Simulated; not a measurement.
# NaZr4Sb: a trial structure relaxed, part 2 of 2

Where does this trial cell of NaZr4Sb go when cell and atoms are let free?

DFT PBE, scalar-relativistic, plane waves, PAW. The steps go on from the part before.

### 4 Full relaxation

The end of the coarse run is made exact in the group found at a tolerance of 0.06 Å and reduced to its primitive cell.

Contents of input.yaml:

```yaml
crystal:
  lattice:
    - [0.0, 4.165407383, 4.165407383]
    - [4.165407383, 0.0, 4.165407383]
    - [4.165407383, 4.165407383, 0.0]
  atoms:
    - { symbol: Na, position: [0.0, 0.0, 0.0] }
    - { symbol: Zr, position: [0.6260664197, 0.6260664197, 0.6260664197] }
    - { symbol: Zr, position: [0.121800741, 0.6260664197, 0.6260664197] }
    - { symbol: Zr, position: [0.6260664197, 0.6260664197, 0.121800741] }
    - { symbol: Zr, position: [0.6260664197, 0.121800741, 0.6260664197] }
    - { symbol: Sb, position: [0.25, 0.25, 0.25] }
basis:
  ecutwfc: 420
kpoints:
  mp_grid: { grid: [8, 8, 8] }
hamiltonian:
  xc: pbe
scf:
  occupations: { method: gaussian, width: 0.1 }
output:
  forces: true
  stress: true
  eigenvalues: true
  write_density: true
  write_potential: true
  elf: true
  volumetric_format: npy
relax:
  adjacent_minimum: "off"
  f_tol: 0.01
  max_steps: 80
  cell: { stress_tol: 0.05 }
```

Launch:

```sh
$ dft run input.yaml --threads 1 --pin off --max-ram 2048MiB --backend cpu --events-out ev --progress --plain --runs-dir out
```

What it wrote:

```text
Warning: RAYON_NUM_THREADS=1 ignored (pool sized by the plan → 1); use --threads N
Engine: dft, x86_64-unknown-linux-gnu
Pseudopotentials: kind: paw
Pseudopotential: Na, paw, valence charge 9, recommended cutoff 420 eV (normal), Na.paw
Pseudopotential: Zr, paw, valence charge 12, recommended cutoff 420 eV (normal), Zr.paw
Pseudopotential: Sb, paw, valence charge 15, recommended cutoff 420 eV (normal), Sb.paw
Functional definition: PBE
  parameter kappa = 0.804
  parameter beta = 0.06672455060314922
  exchange = pbe_x(kappa = kappa, mu = beta*pi^2/3)
  correlation = pbe_c(beta = beta)
Crystal: 6 atoms, lattice volume = 144.545 Å³
Basis set: ecut = 420 eV, 2741 PW (Γ), exchange–correlation on 80×80×80 points (8 copies of the dense FFT grid, shifted against one another)
Bands: 44, of which v1, the nominal top of the filled ones, is band 36 counted from 1 (35 counted from 0)
Symmetry: 24 space group operations
Space group: F-43m (ITA 216), of the structure as read, at distance tolerance 5.2e-5 Å
k-points: 29 of 512 (time reversal used)
Non-local potential: Na, projectors of the file, l = 0: 3, l = 1: 2, l = 2: 1
Non-local potential: Zr, projectors of the file, l = 0: 3, l = 1: 2, l = 2: 2, l = 3: 2
Non-local potential: Sb, projectors of the file, l = 0: 2, l = 1: 2, l = 2: 2, l = 3: 2
PAW form: soft (Blöchl's): semilocal exchange-correlation on the pseudo side does not see the compensation charge
PAW one-centre angular grid: Na, 110 points (default); XC on 64 Gauss nodes
PAW one-centre angular grid: Zr, 590 points (default); XC on 64 Gauss nodes
PAW one-centre angular grid: Sb, 590 points (default); XC on 64 Gauss nodes
Initial density: superposition of atomic densities (neutral atoms: chi_scale 0, normalization atom), corrected by the library's trained network
Initial wavefunctions: pseudopotential atomic-orbital guess
Functional: x = pbe(κ = 0.804, μ = 0.2195149727645171), c = pbe(β = 0.06672455060314922)
SCF iter   1: F=—  HF=-24704.151510 eV  |F-HF|=—  |Δ(HF+E_count)|=         —  Δρ=5.44e-3  dr2=9.30e-2  ethr=1.77e-3  ⟨swp⟩=6.1  Hψ=5179  notcnv=0
preconditioner: auto → Kerker (q_TF=auto, 2.429 Å⁻¹)  [metal: Δε(μ)=0.013 eV  Ē_g=3.724 eV  σ=0.100 eV  W_gap=0.07  n_scr=26 (ndim 8)  ℏωp=14.5 eV  f_vac=0.000  D(μ)=8.62/eV (n_scr^D=64)]
SCF iter   2: F=—  HF=-24704.140668 eV  |F-HF|=—  |Δ(HF+E_count)|=   1.08e-2  Δρ=3.09e-3  dr2=3.20e-2  ethr=1.29e-4  ⟨swp⟩=1.0  Hψ=1511  notcnv=0
SCF iter   3: F=—  HF=-24704.134837 eV  |F-HF|=—  |Δ(HF+E_count)|=   5.83e-3  Δρ=7.37e-4  dr2=2.05e-3  ethr=4.45e-5  ⟨swp⟩=2.0  Hψ=1515  notcnv=0  defer=3
SCF iter   4: F=—  HF=-24704.134272 eV  |F-HF|=—  |Δ(HF+E_count)|=   5.66e-4  Δρ=3.19e-4  dr2=2.65e-4  ethr=2.84e-6  ⟨swp⟩=2.0  Hψ=2104  notcnv=0  defer=3
SCF iter   5: F=—  HF=-24704.134169 eV  |F-HF|=—  |Δ(HF+E_count)|=   1.03e-4  Δρ=1.43e-4  dr2=4.98e-5  ethr=3.68e-7  ⟨swp⟩=2.0  Hψ=2127  notcnv=0  defer=3
SCF iter   6: F=—  HF=-24704.134159 eV  |F-HF|=—  |Δ(HF+E_count)|=   9.93e-6  Δρ=4.11e-5  dr2=2.63e-6  ethr=6.91e-8  ⟨swp⟩=2.0  Hψ=1625  notcnv=0  defer=3
SCF iter   7: F=—  HF=-24704.134158 eV  |F-HF|=—  |Δ(HF+E_count)|=   1.21e-7  Δρ=1.09e-5  dr2=1.53e-7  ethr=3.66e-9  ⟨swp⟩=2.1  Hψ=2276  notcnv=0  defer=3
SCF iter   8: F=-24704.134158 eV  HF=-24704.134158 eV  |F-HF|=4.66e-9  |Δ(HF+E_count)|=   3.21e-8  Δρ=4.20e-6  dr2=1.14e-8  ethr=1.39e-10  ⟨swp⟩=14.2  Hψ=9100  notcnv=0
SCF 1 converged in 8 iterations: F = -24704.134158 eV  dr2 = 1.14e-8
relax step   1: F+E_penalty+E_count = -24704.13415844 eV  Δ(F+E_penalty+E_count) = +0.000e0 eV  max|allowed force component| = 4.975e-2 eV/Å  Δτ_max = 0.0000 Å  P = +0.360 GPa  Ω = 144.545 Å³  (8 SCF iters, dr2 threshold 1.00e-7 eV, accepted)
Crystal: 6 atoms, lattice volume = 145.697 Å³
Initial density: handed on by an earlier stage of this run
Initial wavefunctions: those handed on with the density
iter 1 solved again at ethr=3.59e-5 eV; its pass at ethr=3.10e-3 eV (dr2=2.59e-2 eV) is discarded
SCF iter   1: F=—  HF=-24704.140999 eV  |F-HF|=—  |Δ(HF+E_count)|=         —  Δρ=2.26e-3  dr2=2.63e-2  ethr=3.59e-5  ⟨swp⟩=1.0  Hψ=4975  notcnv=0
preconditioner: auto → Kerker (q_TF=auto, 2.426 Å⁻¹)  [metal: Δε(μ)=0.011 eV  Ē_g=3.728 eV  σ=0.100 eV  W_gap=0.06  n_scr=26 (ndim 8)  ℏωp=14.4 eV  f_vac=0.000  D(μ)=8.90/eV (n_scr^D=88)]
SCF iter   2: F=—  HF=-24704.137050 eV  |F-HF|=—  |Δ(HF+E_count)|=   3.95e-3  Δρ=1.16e-3  dr2=7.22e-3  ethr=3.59e-5  ⟨swp⟩=1.6  Hψ=1295  notcnv=0
SCF iter   3: F=—  HF=-24704.135653 eV  |F-HF|=—  |Δ(HF+E_count)|=   1.40e-3  Δρ=1.16e-4  dr2=3.37e-5  ethr=1.00e-5  ⟨swp⟩=2.0  Hψ=1568  notcnv=0
SCF iter   4: F=—  HF=-24704.135641 eV  |F-HF|=—  |Δ(HF+E_count)|=   1.22e-5  Δρ=3.97e-5  dr2=5.27e-6  ethr=4.69e-8  ⟨swp⟩=2.0  Hψ=1764  notcnv=0
SCF iter   5: F=-24704.135640 eV  HF=-24704.135640 eV  |F-HF|=4.18e-10  |Δ(HF+E_count)|=   6.27e-7  Δρ=8.32e-6  dr2=1.23e-7  ethr=4.50e-10  ⟨swp⟩=9.3  Hψ=9432  notcnv=0
SCF 2 converged in 5 iterations: F = -24704.135640 eV  dr2 = 1.23e-7
relax step   2: F+E_penalty+E_count = -24704.13564025 eV  Δ(F+E_penalty+E_count) = -1.482e-3 eV  max|allowed force component| = 2.843e-2 eV/Å  Δτ_max = 0.0095 Å  P = -0.088 GPa  Ω = 145.697 Å³  energy of the carried Pulay correction = -1.494e-4 eV  (5 SCF iters, dr2 threshold 3.24e-7 eV, accepted)
Crystal: 6 atoms, lattice volume = 145.476 Å³
iter 1 solved again at ethr=4.01e-6 eV; its pass at ethr=3.10e-3 eV (dr2=2.89e-3 eV) is discarded
SCF iter   1: F=—  HF=-24704.136682 eV  |F-HF|=—  |Δ(HF+E_count)|=         —  Δρ=7.81e-4  dr2=2.97e-3  ethr=4.01e-6  ⟨swp⟩=1.0  Hψ=4831  notcnv=0
preconditioner: auto → Kerker (q_TF=auto, 2.427 Å⁻¹)  [metal: Δε(μ)=0.010 eV  Ē_g=3.721 eV  σ=0.100 eV  W_gap=0.06  n_scr=26 (ndim 8)  ℏωp=14.4 eV  f_vac=0.000  D(μ)=8.85/eV (n_scr^D=88)]
SCF iter   2: F=—  HF=-24704.136236 eV  |F-HF|=—  |Δ(HF+E_count)|=   4.46e-4  Δρ=3.96e-4  dr2=8.00e-4  ethr=4.01e-6  ⟨swp⟩=1.7  Hψ=1298  notcnv=0
SCF iter   3: F=—  HF=-24704.136083 eV  |F-HF|=—  |Δ(HF+E_count)|=   1.53e-4  Δρ=3.16e-5  dr2=2.70e-6  ethr=1.11e-6  ⟨swp⟩=2.0  Hψ=1553  notcnv=0
SCF iter   4: F=—  HF=-24704.136081 eV  |F-HF|=—  |Δ(HF+E_count)|=   1.77e-6  Δρ=1.08e-5  dr2=5.14e-7  ethr=3.75e-9  ⟨swp⟩=2.0  Hψ=1832  notcnv=0
SCF iter   5: F=-24704.136081 eV  HF=-24704.136081 eV  |F-HF|=7.52e-9  |Δ(HF+E_count)|=   8.45e-8  Δρ=2.19e-6  dr2=1.57e-8  ethr=7.02e-11  ⟨swp⟩=6.4  Hψ=8219  notcnv=0
SCF 3 converged in 5 iterations: F = -24704.136081 eV  dr2 = 1.57e-8
relax step   3: F+E_penalty+E_count = -24704.13608100 eV  Δ(F+E_penalty+E_count) = -4.407e-4 eV  max|allowed force component| = 1.817e-4 eV/Å  Δτ_max = 0.0035 Å  P = -0.006 GPa  Ω = 145.476 Å³  energy of the carried Pulay correction = -1.208e-4 eV  (5 SCF iters, dr2 threshold 5.05e-8 eV, accepted)
Initial wavefunctions: pseudopotential atomic-orbital guess (no wavefunctions were taken with the density)
iter 1 solved again at ethr=1.76e-7 eV; its pass at ethr=3.10e-3 eV (dr2=1.27e-4 eV) is discarded
SCF iter   1: F=—  HF=-24704.136114 eV  |F-HF|=—  |Δ(HF+E_count)|=         —  Δρ=1.08e-4  dr2=3.73e-7  ethr=1.76e-7  ⟨swp⟩=3.5  Hψ=8957  notcnv=0
preconditioner: auto → Kerker (q_TF=auto, 2.427 Å⁻¹)  [metal: Δε(μ)=0.009 eV  Ē_g=3.722 eV  σ=0.100 eV  W_gap=0.05  n_scr=26 (ndim 8)  ℏωp=14.4 eV  f_vac=0.000  D(μ)=8.86/eV (n_scr^D=88)]
SCF iter   2: F=—  HF=-24704.136188 eV  |F-HF|=—  |Δ(HF+E_count)|=   7.41e-5  Δρ=5.50e-5  dr2=9.98e-8  ethr=5.18e-10  ⟨swp⟩=2.0  Hψ=2145  notcnv=0
SCF iter   3: F=—  HF=-24704.136214 eV  |F-HF|=—  |Δ(HF+E_count)|=   2.56e-5  Δρ=8.64e-7  dr2=2.41e-9  ethr=1.39e-10  ⟨swp⟩=2.0  Hψ=2314  notcnv=0
SCF iter   4: F=—  HF=-24704.136214 eV  |F-HF|=—  |Δ(HF+E_count)|=  1.71e-10  Δρ=4.82e-7  dr2=6.54e-10  ethr=3.35e-12  ⟨swp⟩=2.0  Hψ=2196  notcnv=0
SCF iter   5: F=-24704.136214 eV  HF=-24704.136214 eV  |F-HF|=1.09e-11  |Δ(HF+E_count)|=  1.53e-10  Δρ=1.51e-7  dr2=3.96e-11  ethr=1.00e-12  ⟨swp⟩=6.3  Hψ=6706  notcnv=0
SCF 4 converged in 5 iterations: F = -24704.136214 eV  dr2 = 3.96e-11
relax step   4: F+E_penalty+E_count = -24704.13621360 eV  Δ(F+E_penalty+E_count) = -1.326e-4 eV  max|allowed force component| = 1.435e-4 eV/Å  Δτ_max = 0.0000 Å  P = -0.006 GPa  Ω = 145.476 Å³  stress off target by 6.02e-3 GPa  SCF on the basis re-selected at this cell (its energy is not comparable with the rows above)  (5 SCF iters)
basis re-selected at this cell: Δ(F+E_penalty+E_count) = -1.326e-4 eV, ΔP = -0.000 GPa vs the last step (what re-selecting the basis moved, of the pressure what is left beyond the Pulay correction that the steps carried, after the strain that the cell walked since its last selection, with what the two solves' SCF thresholds leave and, on support functions, any second-order correction that the steps lacked; it is no measure of the basis error at this ecutwfc). This SCF's stress stands 6.02e-3 GPa from its target on what of the cell is left free (relax.cell.stress_tol is 5.00e-2 GPa) and its largest allowed force component is 1.44e-4 eV/Å (relax.f_tol is 1.00e-2 eV/Å): within both
SCF converged after 5 iterations
Free energy (F): -24704.136214 eV
Harris-Foulkes:  -24704.136214 eV  (|F-HF|=1.09e-11)
Internal energy: -24704.091923 eV  (E = F + TS)
E sigma→0 (E₀):  -24704.114068 eV
Entropy (-TS):   -0.044291 eV (-7.382 meV/atom)
Fermi energy:    11.674173 eV
--- Per-component energies (eV) ---
  E_band       = -779.115820
  E_kinetic    = 1664.755597
  E_local      = -5509.247702  (includes V_loc(G=0)·N_el)
  E_nonlocal   = 807.207871
  E_hartree    = 2014.288457
  E_xc         = -823.114133
  E_vxc        = -909.202608  (∫ρ·V_xc dr)
  E_paw        = -16658.414666  (= ΣΔE_a)
  E_vpaw       = -861.206012  (= ΣTr[D̂ρ^β])
  E_aug_tail   = 0.000068  (compensation charges beyond the density's cutoff)
  E_ewald      = -6199.567415
  E_smearing   = -0.044291  (= −TS)
  E_closure    = 0.000000  (closes the sum)
  Σ components = -24704.136214   (vs F -24704.136214, Δ=0.00e0)
--- Forces (eV/Å), atoms counted from 1 ---
  atom   1  Na     0.00000000     0.00000000     0.00000000
  atom   2  Zr     0.00014354     0.00014354     0.00014354
  atom   3  Zr     0.00014354    -0.00014354    -0.00014354
  atom   4  Zr    -0.00014354    -0.00014354     0.00014354
  atom   5  Zr    -0.00014354     0.00014354    -0.00014354
  atom   6  Sb    -0.00000000    -0.00000000    -0.00000000
  max |Σ_I F_I| component: 5.28e-17 eV/Å
--- Stress (GPa, compression-positive) ---
       -0.006018      -0.000000      -0.000000
       -0.000000      -0.006018       0.000000
       -0.000000       0.000000      -0.006018
  P = ⅓ Tr σ = -0.0060 GPa (-0.060 kbar)
--- Band table (eV; the first three rows and the last of 29) ---
  k-point 0: bands = ["-39.9768", "-37.0102", "-36.7678", "-36.7678", "-36.7678", "-17.5540", "-17.5540", "-17.5508", "-17.5508", "-17.5508", "-15.9793", "-15.3868", "-15.3868", "-15.3868", "-15.1965", "-15.1965", "-14.6232", "-14.6232", "-14.6232", "-14.3021", "-14.3021", "-14.3021", "-11.9116", "-11.9116", "-11.9116", "1.9859", "7.6506", "8.3896", "8.3896", "8.3896", "9.7037", "9.7037", "9.7037", "10.1277", "11.0056", "11.0056", "12.2054", "12.2054", "12.2054", "14.9705", "14.9705", "14.9705", "14.9749", "14.9749"]
  k-point 1: bands = ["-39.9768", "-37.0035", "-36.7749", "-36.7679", "-36.7679", "-17.5539", "-17.5539", "-17.5508", "-17.5508", "-17.5508", "-15.9422", "-15.3761", "-15.3699", "-15.3699", "-15.1880", "-15.1880", "-14.6447", "-14.6447", "-14.6232", "-14.3607", "-14.3098", "-14.3098", "-11.9118", "-11.9116", "-11.9116", "2.0228", "7.6416", "8.3323", "8.4447", "8.4447", "9.7019", "9.7908", "9.7908", "10.4812", "11.0461", "11.0461", "12.0332", "12.1623", "12.1623", "14.3698", "14.3698", "14.6606", "14.9333", "14.9580"]
  k-point 2: bands = ["-39.9768", "-36.9855", "-36.7938", "-36.7679", "-36.7679", "-17.5537", "-17.5537", "-17.5508", "-17.5508", "-17.5506", "-15.8485", "-15.3338", "-15.3325", "-15.3325", "-15.1528", "-15.1528", "-14.7103", "-14.7103", "-14.6231", "-14.5226", "-14.3258", "-14.3258", "-11.9122", "-11.9114", "-11.9114", "2.1138", "7.4682", "8.5124", "8.5880", "8.5880", "9.7190", "10.0120", "10.0120", "11.1460", "11.1507", "11.1507", "11.8312", "12.1065", "12.1065", "13.5584", "13.5584", "13.8455", "14.8295", "14.8295"]
  k-point 28: bands = ["-39.9768", "-36.8969", "-36.8844", "-36.7681", "-36.7681", "-17.5533", "-17.5527", "-17.5507", "-17.5505", "-17.5503", "-15.4111", "-15.3853", "-15.2147", "-15.2110", "-14.9941", "-14.9804", "-14.9648", "-14.9543", "-14.7410", "-14.7389", "-14.4392", "-14.4385", "-11.9123", "-11.9115", "-11.9115", "2.3163", "7.9465", "8.2499", "8.2898", "10.1556", "10.2123", "10.3086", "10.9617", "11.0057", "11.0705", "11.1488", "11.7831", "12.0440", "12.0893", "12.7412", "12.9218", "13.2950", "13.3704", "13.6429"]
--- Relaxed structure (3 steps of the walk, 3 accepted, 1 SCFs on fresh bases) ---
  F+E_penalty+E_count = -24704.13621360 eV   max|allowed force component| = 1.435e-4 eV/Å   (the final SCF, on the basis selected at the relaxed cell)
  cell:  # Å, volume = 145.4755 Å³
    - [8.279979553455333e-34, 4.174328637687241, 4.174328637687241]
    - [4.174328637687241, 1.0111128877777183e-34, 4.174328637687241]
    - [4.174328637687241, 4.174328637687241, 6.8707907256076445e-34]
  atoms:
    - { symbol: Na, position: [-6.073368031297806e-20, -7.808615947920824e-20, 4.338119468439975e-20] }
    - { symbol: Zr, position: [0.6256509170785735, 0.6256509170785735, 0.6256509170785735] }
    - { symbol: Zr, position: [0.12304724876427997, 0.6256509170785735, 0.6256509170785736] }
    - { symbol: Zr, position: [0.6256509170785735, 0.6256509170785735, 0.12304724876427997] }
    - { symbol: Zr, position: [0.6256509170785735, 0.12304724876427997, 0.6256509170785736] }
    - { symbol: Sb, position: [0.25, 0.25, 0.25] }
```

Wall time 66 s (1 thread of AMD EPYC 7R13 (Zen 3), shared host); peak memory 0.54 GiB.

Relaxation path:

| step | E - E(step 1) (eV/cell) | largest force component (eV/Å) | pressure (GPa) | volume (Å³) |
| --- | --- | --- | --- | --- |
| 1 | 0.0000 | 0.0497 | 0.36 | 144.54 |
| 2 | -0.0015 | 0.0284 | -0.09 | 145.70 |
| 3 | -0.0019 | 0.0002 | -0.01 | 145.48 |
| 4 | -0.0021 | 0.0001 | -0.01 | 145.48 |

Step 1 is the start. Step 4 repeats the geometry before it on a plane-wave basis chosen anew for that cell, so its energy need not be comparable with the rows above.

Lengths and angles in the start's conventional setting:

|  | before | after | change |
| --- | --- | --- | --- |
| a (Å) | 8.331 | 8.349 | +0.2 % |
| b (Å) | 8.331 | 8.349 | +0.2 % |
| c (Å) | 8.331 | 8.349 | +0.2 % |
| volume (Å³/atom) | 24.09 | 24.25 | +0.6 % |
| shortest distance (Å) | 2.920 | 2.936 | +0.6 % |
| space group (0.01 Å) | F-43m | F-43m | same |

The run keeps the 24 symmetry operations of the start, so it could not have lowered the symmetry.

The maps below are laid out on this run's own conventional cell (a, b, c = 8.349, 8.349, 8.349 Å).

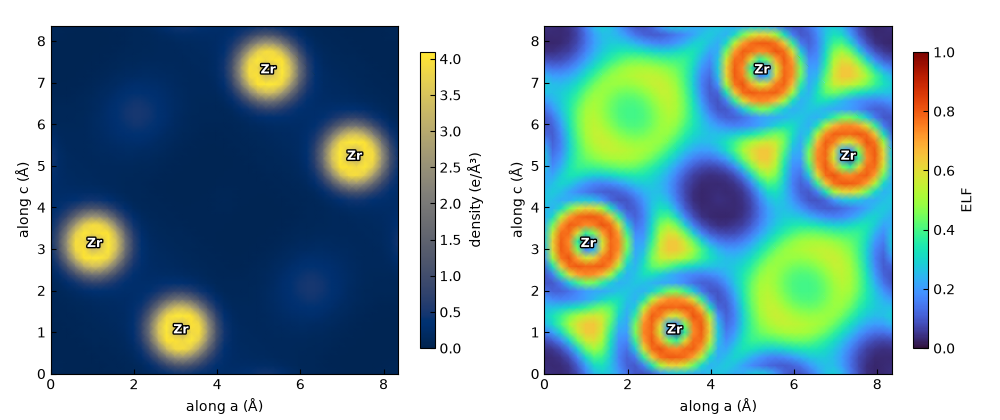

Density (left) and ELF (right) in a lattice plane of the grid's cell (edges 8.35 and 8.35 Å, at 0.126 of the third edge), which holds Zr. Only atoms in the plane are labelled. Both are smooth fields of the valence electrons: close to the nuclei they are not physical.

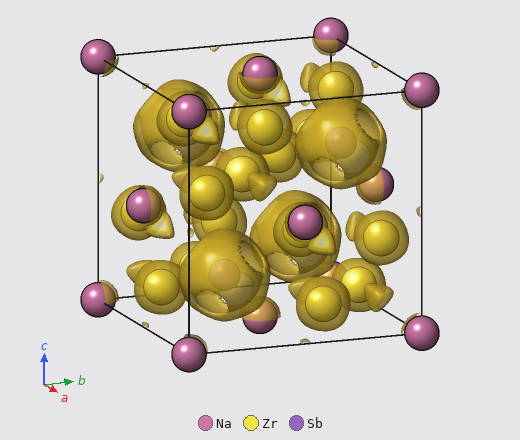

Surface of ELF = 0.51, drawn in one cell.

The highest ELF values outside the cores: 0.65 between the atoms, 1.9 Å from Zr; 0.57 beside Sb, off the lines to its neighbours, 1.4 Å from Sb.

### 5 Variant: ecutrho_ratio 9

Contents of input.yaml:

```yaml
crystal:
  lattice:
    - [0.0, 4.1743286377, 4.1743286377]
    - [4.1743286377, 0.0, 4.1743286377]
    - [4.1743286377, 4.1743286377, 0.0]
  atoms:
    - { symbol: Na, position: [0.0, 0.0, 0.0] }
    - { symbol: Zr, position: [0.6256509171, 0.6256509171, 0.6256509171] }
    - { symbol: Zr, position: [0.1230472488, 0.6256509171, 0.6256509171] }
    - { symbol: Zr, position: [0.6256509171, 0.6256509171, 0.1230472488] }
    - { symbol: Zr, position: [0.6256509171, 0.1230472488, 0.6256509171] }
    - { symbol: Sb, position: [0.25, 0.25, 0.25] }
basis:
  ecutwfc: 420
  ecutrho_ratio: 9
kpoints:
  mp_grid: { grid: [8, 8, 8] }
hamiltonian:
  xc: pbe
scf:
  occupations: { method: gaussian, width: 0.1 }
output:
  forces: true
  eigenvalues: true
  stress: true
```

Launch:

```sh
$ dft run input.yaml --threads 1 --pin off --max-ram 2048MiB --backend cpu --events-out ev --progress --plain --runs-dir out
```

What it wrote, shortened:

```text
Warning: RAYON_NUM_THREADS=1 ignored (pool sized by the plan → 1); use --threads N
[...]
[... 5 set-up lines as earlier in the session ...]
[...]
Crystal: 6 atoms, lattice volume = 145.476 Å³
Basis set: ecut = 420 eV, 2741 PW (Γ), exchange–correlation on 120×120×120 points (8 copies of the dense FFT grid, shifted against one another)
Bands: 44, of which v1, the nominal top of the filled ones, is band 36 counted from 1 (35 counted from 0)
[... 1 set-up line as earlier in the session ...]
Space group: F-43m (ITA 216), of the structure as read, at distance tolerance 5.3e-5 Å
k-points: 29 of 512 (time reversal used)
[...]
SCF iter   8: F=-24704.136206 eV  HF=-24704.136206 eV  |F-HF|=5.81e-9  |Δ(HF+E_count)|=   2.58e-8  Δρ=4.33e-6  dr2=1.20e-8  ethr=1.39e-10  ⟨swp⟩=10.0  Hψ=5502  notcnv=0
[...]
SCF converged after 8 iterations
Free energy (F): -24704.136206 eV
[...]
E sigma→0 (E₀):  -24704.114060 eV
Entropy (-TS):   -0.044291 eV (-7.382 meV/atom)
Fermi energy:    11.674177 eV
[...]
--- Forces (eV/Å), atoms counted from 1 ---
  atom   1  Na    -0.00000000     0.00000000    -0.00000000
  atom   2  Zr     0.00015671     0.00015671     0.00015671
  atom   3  Zr     0.00015671    -0.00015671    -0.00015671
  atom   4  Zr    -0.00015671    -0.00015671     0.00015671
  atom   5  Zr    -0.00015671     0.00015671    -0.00015671
  atom   6  Sb     0.00000000    -0.00000000     0.00000000
[...]
--- Stress (GPa, compression-positive) ---
       -0.005998       0.000000      -0.000000
        0.000000      -0.005998       0.000000
       -0.000000       0.000000      -0.005998
  P = ⅓ Tr σ = -0.0060 GPa (-0.060 kbar)
--- Band table (eV; the first three rows and the last of 29) ---
[...]
```

It took 13 s on 1 thread of AMD EPYC 7R13 (Zen 3), shared host; peak memory 0.64 GiB.

```
    run     ending  energy change  pressure (GPa)  gap (eV)  force (eV/Å)  cycles  time
 step 4  converged              0             0.0      0.00          0.00       -  66 s
variant  converged   0.0 meV/atom             0.0      0.00          0.00       8  13 s
```

Changing the numerical grids hardly moves the energy: 0.0 meV/atom.

### 6 What came out

This closing draws on all 2 parts. Changes of volume or cell count from the first structure of part 1.

```
                              quantity                                                                      value
symmetry at the end (tolerance 0.05 Å)                                                space group F-43m (No. 216)
                     conventional cell  a = 8.349 Å, b = 8.349 Å, c = 8.349 Å, α = 90.00°, β = 90.00°, γ = 90.00°
                                volume                                                              24.25 Å³/atom
              energy over the elements                                                              +0.36 eV/atom
                       gap on the mesh                                                               none (metal)
```

In words: The space group F-43m (No. 216) is kept, and the volume per atom grows by 31.0 % from the first guess. With a positive formation energy it can't be a ground state. No finished test with a distortion of lower symmetry is shown, so the end may be a saddle point. The runs treat Sb without spin-orbit coupling.
